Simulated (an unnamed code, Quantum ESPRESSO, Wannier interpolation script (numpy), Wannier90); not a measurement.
# free-standing square Co monolayer, spacing 2.65 A: intrinsic Hall effects, part 2 of 3

Wanted: a Wannier model of free-standing square Co monolayer, spacing 2.65 A with spin–orbit coupling, checked against the run, and its Hall response.

unnamed code; PBE, plane waves, spinors with spin–orbit coupling; Wannier interpolation.

So far. Step 2 (Self-consistent run): The run ends ferromagnetic, in the typed pattern.

### Step 4. Interpolation on dense meshes

Level of this step: Wannier interpolation of PBE plane-wave DFT on spinors with spin-orbit coupling, norm-conserving fully relativistic potentials; rigid bands, intrinsic parts; majority spin along the axis (Wannier interpolation script (numpy)).

Now the model is summed over the zone. Several meshes show the convergence; the finer ones use the symmetry of the state to skip equivalent points.

A script picks the subspace from the projections, lowers the spread by a short descent, and takes spin and orbital operators from the orthonormalised projections. Pairs of states closer than 0.02 eV are damped in the spin and orbital sums (the key broadening serves the optics alone). Meshes are rounded to multiples of the Wannier mesh, and the results are averaged over the point group, which imposes its zeros and equalities. The tops of the windows are set anew from the energies on the Wannier mesh. The key l_leaves_out drops the listed p shells from the orbital operator. The cell holds 14.0 Å along the normal, vacuum included. Logs give S/cm of that cell; tables and results give the sheet's conductance, and components with a current or field along the normal have no meaning. The axis is that of the majority spin, which the programs print as a positive magnetization.

berry.in reads:

```
seed = w
model = projections
fermi_energy = -1.79762
temperature = 300
threads = 4
electrons = 9
moments = -0.000 0.000 2.082
meshes = 60 60 1  130 130 1  200 200 1
reduce_mesh = true
outer_window = -6.61 36.17
frozen_window = -6.61 1.20
subspace_iterations = 15
spread_steps = 150
start = atomic
l_leaves_out = 2  # p shells of the metals
broadening = 0.05
plane = -0.5 -0.5 -0.0  1 0 0  0 1 0
plane_points = 61
node_window = 0.2
node_mesh = 14
tight_binding_limit = true
bands_file = bands.tsv
path = 0 0 0  0 0.5 0  0.5 0.5 0  0 0 0
check_window = 1.5
```

Command:

```bash
$ python berry.py berry.in
```

Log:

```text
Wannier interpolation of Berry-phase quantities

 bands 124, functions 18, k-points 25 (5 5 1), neighbours 6
 states in the outer window: 102 to 115; frozen: 10 to 14
 subspace: Omega_I = 13.0173 A^2 after 15 iterations; least singular value of the projections 1.37e-01; spread descent 42 steps; share on the trial orbitals 0.9615
 total spread 20.8555 A^2
   n      centre (A)                     spread (A^2)
   1    0.0000    0.0000    6.9996     1.7387
   2    0.0000    0.0000    6.9990     1.7704
   3    0.0000    0.0000    7.0005     2.5182
   4    0.0000    0.0000    7.0012     2.6171
   5    0.0000    0.0000    7.0000     1.7771
   6    0.0000    0.0000    7.0000     1.8433
[...]
sums are averaged over 16 operations of the point group (8 with time reversal)
 Fermi level of the model for 9 electrons at 300 K: -1.7546 eV (+43 meV from the typed one)

 bands on the path within 1.5 eV of the Fermi level: miss against the run's own, r.m.s. 22.8 meV, largest 174 meV (530 levels)
 model ready after 2 s

 anomalous Hall conductivity at the Fermi level (S/cm)
   mesh            T = 0: yz          zx          xy    |  T: yz          zx          xy       seconds   points summed
   60   60    1          0.0         0.0        78.6  |         0.0         0.0        81.1       0.4      3600
  130  130    1          0.0         0.0        74.6  |         0.0         0.0        82.0       0.3      2625
  200  200    1          0.0         0.0        79.9  |         0.0         0.0        81.5       0.7      5775
 mesh 60 60 1: spin Hall z:xy x:yz y:zx      35.6      -0.3       0.9; orbital     524.7    -170.3     -15.5; Nernst   0.000   0.000  -0.311
 mesh 130 130 1: spin Hall z:xy x:yz y:zx      34.4      -0.3       1.2; orbital     526.0    -170.3     -15.9; Nernst   0.000   0.000  -0.306
 mesh 200 200 1: spin Hall z:xy x:yz y:zx      35.0      -0.3       1.1; orbital     525.4    -170.3     -15.7; Nernst   0.000   0.000  -0.299
 without the off-diagonal position elements, mesh 130 130 1, at T:         0.0         0.0        84.1
 largest part removed by the averaging on the shifted mesh 60 60 1 (noise of model and mesh): ahc 0, shc 0, ohc 0

 at the Fermi level, T = 300 K: states below 9.000, density of states 2.517 /eV a cell
 anomalous Nernst conductivity yz zx xy (A/(m K)):     0.000     0.000    -0.299
 plasma energies xx yy zz (eV):    3.647    3.647    0.000
 spin moment of the model (muB):    0.000    0.000    2.114
 orbital moment about the atoms (muB):   0.0000   0.0000   0.1631
 spin Hall conductivity ((hbar/e) S/cm); rows current, columns field
   x         0.0        0.0        0.0
             0.0        0.0       -0.3
             0.0       -1.1        0.0
   y         0.0        0.0        0.3
             0.0        0.0        0.0
             1.1        0.0        0.0
   z         0.0       35.0        0.0
           -35.0        0.0        0.0
             0.0        0.0        0.0
 orbital (atom-centred) Hall conductivity ((hbar/e) S/cm); rows current, columns field
   x         0.0        0.0        0.0
             0.0        0.0     -170.3
             0.0       15.7        0.0
   y         0.0        0.0      170.3
             0.0        0.0        0.0
           -15.7        0.0        0.0
   z         0.0      525.4        0.0
          -525.4        0.0        0.0
             0.0        0.0        0.0
[...]
curvature map on 61 x 61 points: largest |Omega| x y z (A^2)        0.0        0.0       37.9

 touching points of neighbouring bands within 0.2 eV: 10 found (0 s; the search isn't exhaustive)
    k (fractional)              lower band  E-EF (eV)  Chern number
  -0.2581  -0.1408   0.0000       10       0.034 line or unresolved
  -0.1408  -0.2581   0.0000       10       0.034 line or unresolved
   0.1551   0.2227   0.0000       10      -0.014 line or unresolved
   0.2227   0.1551   0.0000       10      -0.014 line or unresolved
  -0.1179   0.3181   0.0000       10       0.124 line or unresolved
   0.3182  -0.1179   0.0000       10       0.124 line or unresolved
  -0.1936   0.1714   0.0000       10      -0.041 line or unresolved
   0.1714  -0.1936   0.0000       10      -0.041 line or unresolved
  -0.4202  -0.0512   0.0000        8       0.102 line or unresolved
  -0.0512  -0.4202   0.0000        8       0.102 line or unresolved

 done after 4 s
```

It took 4.8 s on 4 threads of AMD EPYC 9B14 (Zen 4), shared host; peak memory 0.23 GiB.

Counting electrons on the dense mesh moves the Fermi energy by +43 meV from the typed one; the mesh and smearing of the self-consistent run and the miss of the model all enter. All sums of the script use the moved value.

The model follows the run's bands within 1.5 eV of the Fermi energy to 23 meV r.m.s. and 174 meV at worst, inside the 50 and 400 meV that were set as limits.

Wannier model against the run's bands. Electronic bands along the path, in eV, zero at the Fermi level of the self-consistent run; # counts the bands kept:

| point | #6 | #7 | #8 | #9 | #10 | #11 | #12 | #13 |
| --- | --- | --- | --- | --- | --- | --- | --- | --- |
| Γ | -1.74 | -1.68 | -1.52 | -0.32 | 0.24 | 0.32 | 0.89 | 1.01 |
| X | -1.57 | -1.08 | 0.31 | 0.38 | 0.46 | 1.03 | 1.19 | 2.89 |
| M | -0.76 | -0.70 | -0.61 | 0.60 | 1.16 | 5.97 | 6.03 | 6.09 |
| Γ | -1.74 | -1.68 | -1.52 | -0.32 | 0.24 | 0.32 | 0.89 | 1.01 |

The same for DFT:

| point | #6 | #7 | #8 | #9 | #10 | #11 | #12 | #13 |
| --- | --- | --- | --- | --- | --- | --- | --- | --- |
| Γ | -1.74 | -1.68 | -1.52 | -0.32 | 0.24 | 0.32 | 0.89 | 1.01 |
| X | -1.57 | -1.11 | 0.31 | 0.38 | 0.46 | 1.07 | 1.16 | 2.73 |
| M | -0.75 | -0.70 | -0.61 | 0.60 | 1.17 | 5.65 | 5.73 | 5.77 |
| Γ | -1.74 | -1.68 | -1.52 | -0.32 | 0.24 | 0.32 | 0.89 | 1.01 |

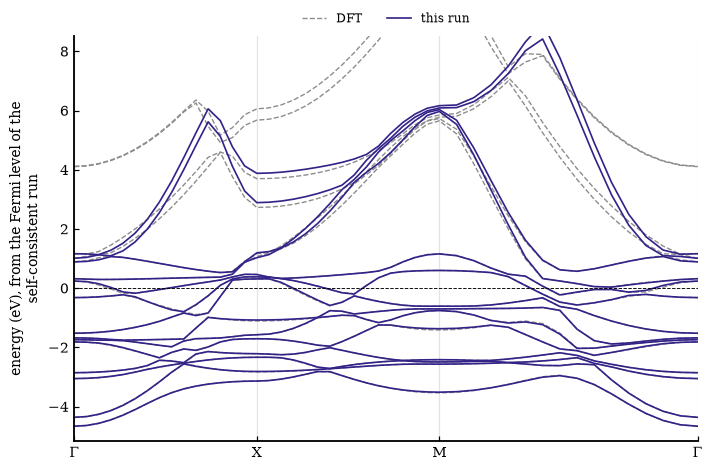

Electronic bands along the path; dashed: DFT.

On the meshes from coarse to fine the Hall conductance at 300 K reads 0.293, 0.296 and 0.294 e²/h. The last step changes it by under 1 %, so at the Fermi energy the sum has settled for this model.

On the meshes from coarse to fine the spin Hall component z:xy at 300 K reads 0.129, 0.124 and 0.126 (hbar/e) e²/h. The last step changes it by about 2 %, so at the Fermi energy the sum has settled for this model.

T = 300 K, mesh [200, 200, 1]. The anomalous Hall conductivity, xy by shift of the Fermi energy, zero at the neutral filling:

| shift of the Fermi energy (eV) | anomalous Hall conductivity, xy (e²/h) |
| --- | --- |
| -1.4 | -0.212 |
| -1.2 | -0.249 |
| -1.0 | -0.19 |
| -0.8 | -1.23 |
| -0.6 | -1.45 |
| -0.4 | -0.212 |
| -0.2 | 0.095 |
| 0.0 | 0.295 |
| 0.2 | 0.259 |
| 0.4 | 0.947 |
| 0.6 | 0.424 |
| 0.8 | 0.155 |
| 1.0 | -0.001 |
| 1.2 | 0.0570 |
| 1.4 | 0.0500 |

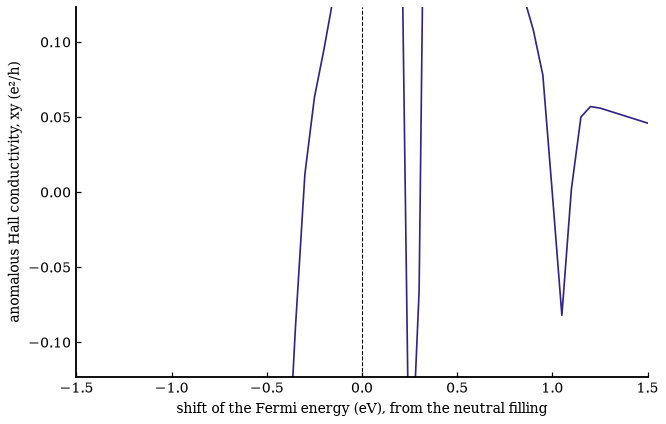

Anomalous Hall conductivity, xy against shift of the Fermi energy.

T = 300 K, mesh [200, 200, 1]. Table of anomalous Nernst conductivity, xy by shift of the Fermi energy, zero at the neutral filling:

| shift of the Fermi energy (eV) | anomalous Nernst conductivity, xy (nA/K) |
| --- | --- |
| -1.4 | 0.0110 |
| -1.2 | 0.0880 |
| -1.0 | 0.203 |
| -0.8 | 3.55 |
| -0.6 | -3.77 |
| -0.4 | -0.729 |
| -0.2 | -0.19 |
| 0.0 | -0.419 |
| 0.2 | 2.04 |
| 0.4 | -2.08 |
| 0.6 | 0.974 |
| 0.8 | 0.161 |
| 1.0 | 0.515 |
| 1.2 | -0.0200 |
| 1.4 | 0.0110 |

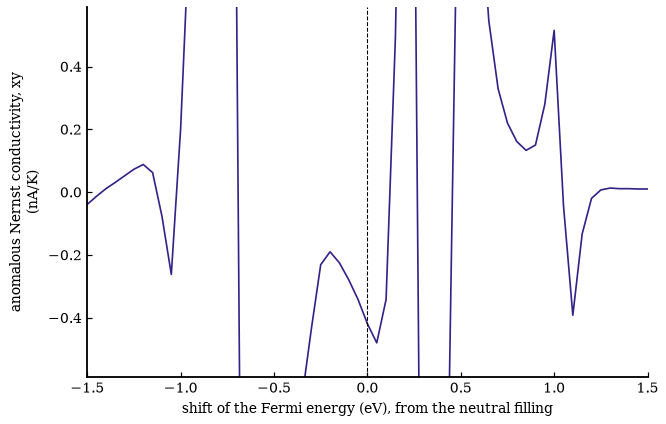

Anomalous Nernst conductivity, xy against shift of the Fermi energy.

Bands and moments of 0 K. Anomalous Nernst conductivity, xy against T:

| T (K) | anomalous Nernst conductivity, xy (nA/K) |
| --- | --- |
| 50 | -0.076 |
| 100 | -0.137 |
| 150 | -0.209 |
| 200 | -0.28 |
| 300 | -0.419 |
| 400 | -0.519 |
| 500 | -0.564 |

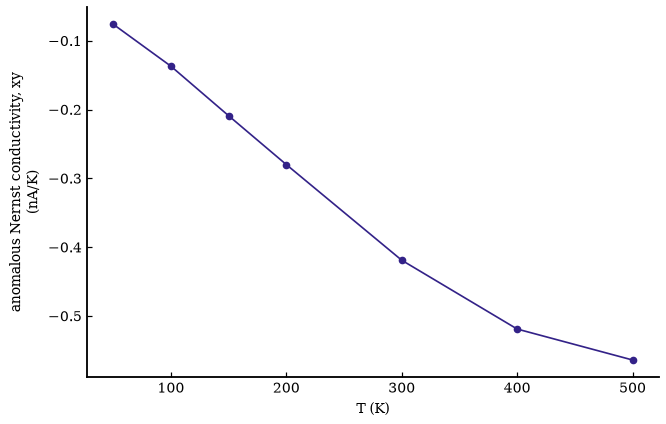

Anomalous Nernst conductivity, xy, plotted against T.

T = 300 K, mesh [200, 200, 1]. Spin Hall conductivity, z:xy against shift of the Fermi energy, zero at the neutral filling:

| shift of the Fermi energy (eV) | spin Hall conductivity, z:xy ((hbar/e) e²/h) |
| --- | --- |
| -1.4 | 0.00600 |
| -1.2 | -0.0440 |
| -1.0 | -0.216 |
| -0.8 | -0.627 |
| -0.6 | -0.677 |
| -0.4 | -0.089 |
| -0.2 | -0.001 |
| 0.0 | 0.126 |
| 0.2 | 0.08 |
| 0.4 | 0.499 |
| 0.6 | 0.238 |
| 0.8 | 0.096 |
| 1.0 | 0.077 |
| 1.2 | 0.0440 |
| 1.4 | 0.0360 |

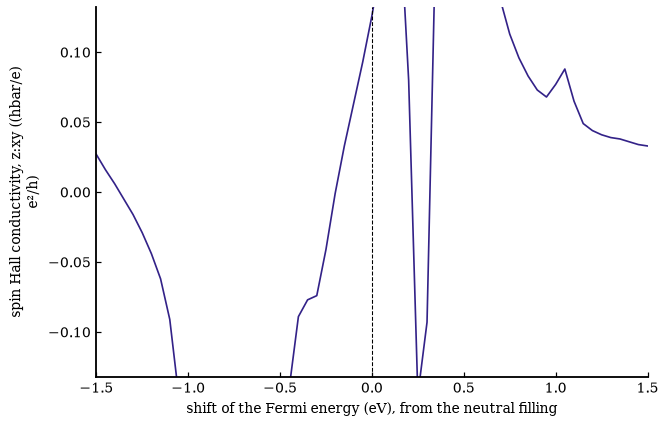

Spin Hall conductivity, z:xy against shift of the Fermi energy.

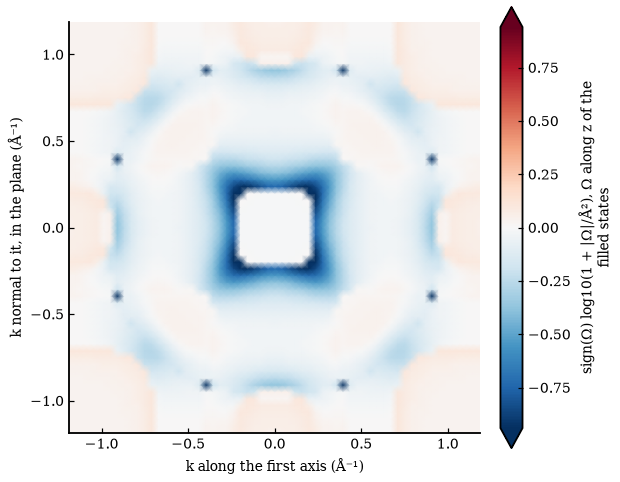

Sign(Ω) log10(1 + |Ω|/Å²), Ω along z of the filled states over k along [1.0, 0.0, 0.0] and k along [0.0, 1.0, 0.0].

### Step 5. The same on the program's own minimised functions

The Hall conductivity doesn't hang on the choice of functions if both span the same states, so a second set is a check.

berry.in reads:

```
seed = w
model = tb_file
fermi_energy = -1.79762
temperature = 300
threads = 4
electrons = 9
moments = -0.000 0.000 2.082
meshes = 60 60 1  130 130 1
all_quantities = false
reduce_mesh = true
bands_file = bands.tsv
path = 0 0 0  0 0.5 0  0.5 0.5 0  0 0 0
check_window = 1.5
```

Command:

```bash
$ python berry.py berry.in
```

Log:

```text
Wannier interpolation of Berry-phase quantities

 model read from w_tb: 18 functions, 25 lattice vectors, mesh 5 5 1
 total spread 16.4768 A^2
   n      centre (A)                     spread (A^2)
   1    0.0005   -0.0017    6.1862     1.3269
   2   -0.0008    0.0009    6.1516     1.3700
   3    0.0012   -0.0020    7.8139     1.3265
   4    0.0007   -0.0008    7.8487     1.3711
   5   -0.3817   -0.3718    7.0000     1.0031
   6    0.4077    0.4064    6.9997     1.0276
[...]
sums are averaged over 16 operations of the point group (8 with time reversal)
 Fermi level of the model for 9 electrons at 300 K: -1.7538 eV (+44 meV from the typed one)

 bands on the path within 1.5 eV of the Fermi level: miss against the run's own, r.m.s. 24.0 meV, largest 192 meV (530 levels)
 model ready after 0 s

 anomalous Hall conductivity at the Fermi level (S/cm)
   mesh            T = 0: yz          zx          xy    |  T: yz          zx          xy       seconds   points summed
   60   60    1          0.0         0.0        81.1  |         0.0         0.0        83.6       0.2      3600
  130  130    1          0.0         0.0        77.0  |         0.0         0.0        84.1       0.2      2625
 largest part removed by the averaging on the shifted mesh 60 60 1 (noise of model and mesh): ahc 0

 at the Fermi level, T = 300 K: states below 9.002, density of states 2.528 /eV a cell
 anomalous Nernst conductivity yz zx xy (A/(m K)):     0.000     0.000    -0.302

[...]
done after 1 s
```

Wall time 0.84 s (4 threads); peak memory 0.08 GiB.

Numbers from this step:

- miss along the path near the Fermi energy, r.m.s.: 0.02401 eV
- total spread: 16.48 Å²

On the same mesh the Hall value goes from 0.296 to 0.304 e²/h, a change of 2.6 %, so on this mesh it hardly hangs on this choice. The Nernst value goes from -0.43 to -0.42 nA/K.

### Step 6. A variant

This run tests a mistake that is easy to make.

berry.in reads:

```
seed = w
model = projections
fermi_energy = -1.79762
temperature = 300
threads = 4
electrons = 9
moments = -0.000 0.000 2.082
meshes = 60 60 1  130 130 1
reduce_mesh = true
subspace_iterations = 15
spread_steps = 150
start = atomic
l_leaves_out = 2  # p shells of the metals
broadening = 0.05
outer_window = -6.61 -0.80
frozen_window = -6.61 -1.80
bands_file = bands.tsv
path = 0 0 0  0 0.5 0  0.5 0.5 0  0 0 0
check_window = 1.5
```

Command:

```bash
$ python berry.py berry.in
```

Log:

```text
Wannier interpolation of Berry-phase quantities

 bands 124, functions 18, k-points 25 (5 5 1), neighbours 6
 states in the outer window: 10 to 12; frozen: 8 to 10
 Error: fewer states in the outer window than functions at some k-point
```

Elapsed: 1 s, on 4 threads; peak memory 0.22 GiB.

The run ended with an error.

The program's message: “Error: fewer states in the outer window than functions at some k-point”

The change that led to it: outer_window = "-6.61 -0.80" and frozen_window = "-6.61 -1.80".

The subspace is picked from the outer window, which must hold at least as many states as functions at every k-point. Its top has to go up.

(Part 2 of 3 ends here.)

[Logs and program files are shortened in this print: banners, set-up blocks, solver, clock and traceback lines can be left out without a mark of their own.]

[Logs are printed without paths, hosts, clocks, repeated set-up lines and the standing remarks that a program may print on its own settings, such as how far it seeks lower states.]

[Hosts, paths, dates, database ids (printed as entryN), source tags and the programs' standing remarks are cut or masked in the printed files.]

[Where a cell is said to come from a database of computed structures, the database is the Materials Project.]

[Lattice constants of own cells that a recipe calls measured were typed without a cited source.]

[This study's Quantum ESPRESSO runs used version 7.5.]
